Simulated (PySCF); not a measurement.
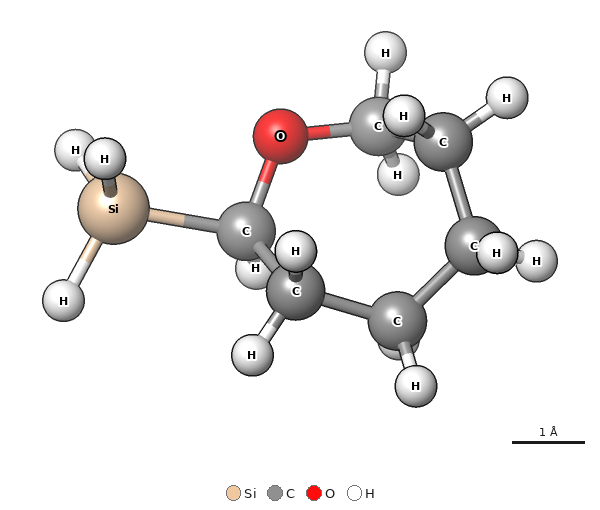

Figure 1. The input geometry (ball-and-stick view, seen at a tilt). Bond lengths as drawn: C–C 1.53 Å, C–H 1.09 to 1.10 Å, C–O 1.41 to 1.42 Å, C–Si 1.91 Å and H–Si 1.46 to 1.47 Å.

# Run report: C6H14OSi, NMR shielding calculation

C6H14OSi, computed with GIAO KT2/pcSseg-1 NMR shielding, non-relativistic, IEF-PCM dimethylsulfoxide (PySCF 2.14.0).

The geometry comes from this level: GFN2-xTB. Figures and captions count atoms from 1; the log counts them from 0 in places.

## The input
```
{"job": {"xc": "KT2", "basis": "pcSseg-1", "solvent": "dimethylsulfoxide", "kind": "nmr", "pop": false}, "charge": 0, "multiplicity": 1}
Si     2.956138     0.371440    -0.432988
C      1.209461     0.118385     0.300094
C      0.478182    -1.107610    -0.251624
C     -0.828705    -1.419120     0.482579
C     -2.044182    -0.626197    -0.013202
C     -1.747184     0.816496    -0.434776
C     -0.718376     1.541495     0.439054
O      0.601818     1.359607    -0.017125
H      3.530754     1.575209     0.159239
H      3.779184    -0.801995    -0.117858
H      2.828680     0.512545    -1.881833
H      1.251411     0.014425     1.398844
H      1.152696    -1.960415    -0.140276
H      0.290038    -0.971795    -1.317394
H     -0.676403    -1.230457     1.548792
H     -1.054752    -2.483457     0.379723
H     -2.793959    -0.620833     0.781841
H     -2.485466    -1.141802    -0.869493
H     -1.363264     0.836608    -1.456820
H     -2.682045     1.380535    -0.426820
H     -0.884754     2.621726     0.378554
H     -0.809685     1.234594     1.490640
```

The first line tells a small driver script what to run in PySCF; the rest is the geometry in Å.

Command:
```bash
OMP_NUM_THREADS=1 python <driver script> task.json out
```

## Log
```
coarse grid: 17912 points
cycle   1  E = -609.2995371761  dE =  6.276e-01  |g| = 7.409e-01  |ddm| = 4.132e+00
cycle   2  E = -609.0416991474  dE =  2.578e-01  |g| = 1.326e+00  |ddm| = 2.438e+00
cycle   3  E = -609.4186753249  dE = -3.770e-01  |g| = 1.661e-01  |ddm| = 1.906e+00
cycle   4  E = -609.4235938269  dE = -4.919e-03  |g| = 6.927e-02  |ddm| = 2.113e-01
cycle   5  E = -609.4246473256  dE = -1.053e-03  |g| = 1.743e-02  |ddm| = 7.563e-02
cycle   6  E = -609.4247136383  dE = -6.631e-05  |g| = 4.256e-03  |ddm| = 2.073e-02
cycle   7  E = -609.4247174117  dE = -3.773e-06  |g| = 1.429e-03  |ddm| = 4.606e-03
final grid: 165592 points
cycle   8  E = -609.4909615175  dE = -3.264e-04  |g| = 2.068e-02  |ddm| = 7.553e-02
cycle   9  E = -609.4908147107  dE =  1.468e-04  |g| = 3.082e-02  |ddm| = 5.103e-02
cycle  10  E = -609.4910484257  dE = -2.337e-04  |g| = 3.316e-03  |ddm| = 3.573e-02
cycle  11  E = -609.4910502277  dE = -1.802e-06  |g| = 1.297e-03  |ddm| = 4.065e-03
cycle  12  E = -609.4910505705  dE = -3.428e-07  |g| = 2.102e-04  |ddm| = 1.168e-03
cycle  13  E = -609.4910505778  dE = -7.321e-09  |g| = 8.090e-05  |ddm| = 2.908e-04
cycle  14  E = -609.4910505794  dE = -1.578e-09  |g| = 1.975e-05  |ddm| = 9.056e-05
cycle  15  E = -609.4910505795  dE = -1.041e-10  |g| = 3.111e-06  |ddm| = 2.432e-05
```

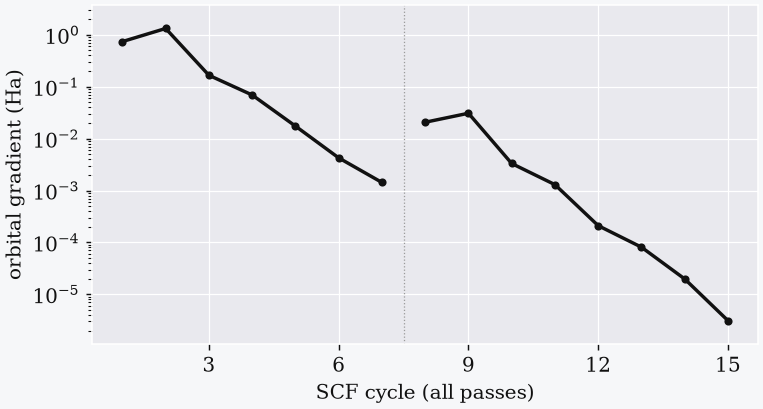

Figure 2. Convergence of the self-consistent field: orbital gradient against the SCF cycle. The dotted line marks the change from a coarse to the final integration grid. The first 7 cycles use a coarse grid, the final grid takes over at cycle 8, and the field converges after 15 cycles in all.

```
converged SCF energy = -609.4910505795

GIAO shielding tensors (ppm)
atom      isotropic    diamagn.    paramagn.     s11        s22        s33       span
  0 Si     430.036     882.985    -452.949    395.729    413.179    481.201     85.472
  1 C      104.525     249.196    -144.671     84.354     88.005    141.216     56.862
  2 C      148.767     251.911    -103.143    137.438    145.961    162.903     25.465
  3 C      151.116     249.613     -98.497    135.916    144.487    172.946     37.030
  4 C      156.571     247.354     -90.783    141.930    162.894    164.888     22.957
  5 C      149.163     251.165    -102.002    136.530    139.907    171.053     34.523
  6 C      109.592     247.319    -137.727     76.193     93.368    159.216     83.024
  7 O      242.693     400.007    -157.314    210.278    249.526    268.276     57.997
  8 H       27.831      28.961      -1.130     24.348     25.955     33.189      8.841
  9 H       27.822      28.748      -0.926     24.336     25.961     33.169      8.833
 10 H       28.018      29.431      -1.413     24.782     27.009     32.263      7.481
 11 H       27.827      32.339      -4.512     24.619     27.513     31.350      6.731
 12 H       29.684      32.009      -2.325     23.064     30.396     35.593     12.529
 13 H       29.907      33.526      -3.619     26.791     29.501     33.431      6.640
 14 H       29.732      32.439      -2.707     26.649     28.347     34.201      7.552
 15 H       29.240      30.051      -0.811     23.906     28.220     35.593     11.687
 16 H       29.738      29.477       0.261     24.814     28.113     36.286     11.472
 17 H       29.712      29.750      -0.038     24.722     28.150     36.264     11.543
 18 H       29.672      32.403      -2.731     27.349     27.946     33.723      6.373
 19 H       29.460      29.371       0.089     24.213     28.302     35.866     11.653
 20 H       27.279      29.598      -2.320     21.431     27.294     33.111     11.680
 21 H       27.933      31.514      -3.581     23.934     27.770     32.094      8.159
```

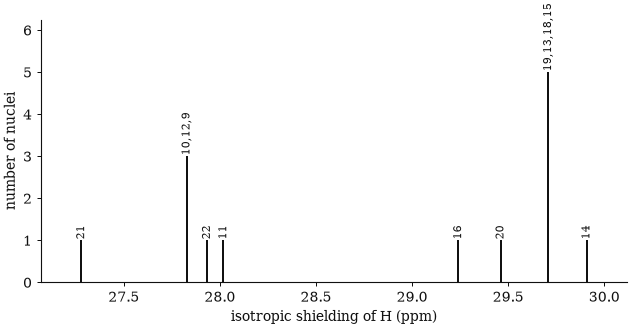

Figure 3. Isotropic shieldings of the hydrogen nuclei in this fixed geometry, labelled by atom number; shielding grows to the right, so chemical shift grows to the left. The least shielded is H21 (27.3 ppm), the most shielded H14 (29.9 ppm).

## Results in brief

- outcome: converged
- total energy: −609.491051 hartree
- HOMO: −5.89 eV
- LUMO: 0.02 eV
- dipole moment: 2.16 D
- isotropic shielding, Si: 430.0 ppm
- isotropic shielding, C: 104.5 to 156.6 ppm
- isotropic shielding, O: 242.7 ppm
- isotropic shielding, H: 27.3 to 29.9 ppm
- hardware: 1 CPU thread, shared host
- wall time: 30 s
- peak memory: 1 GiB

Hardware: one thread of AMD EPYC 7B13. The machine was shared with other jobs.
